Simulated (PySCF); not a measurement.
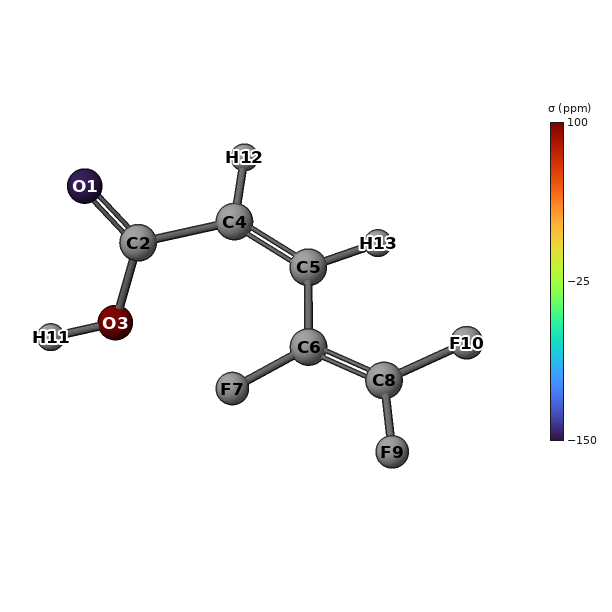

Atoms are coloured by their isotropic NMR shieldings (O only, the others grey). Geometry: a frame of a GFN2-xTB molecular-dynamics simulation, not a minimum. Properties computed with GIAO PBE0/pcSseg-1 NMR shielding, non-relativistic, gas phase (PySCF 2.14.0).

Give the isotropic NMR shieldings of the O atoms atom by atom.

```json
{"atom": "O1", "σ (ppm)": "−145.4"}
{"atom": "O3", "σ (ppm)": "98.4"}
```

The PBE0/pcSseg-1 NMR shielding run behind this (13 atoms in its input) took 66 s of wall time on one thread (processor not recorded).
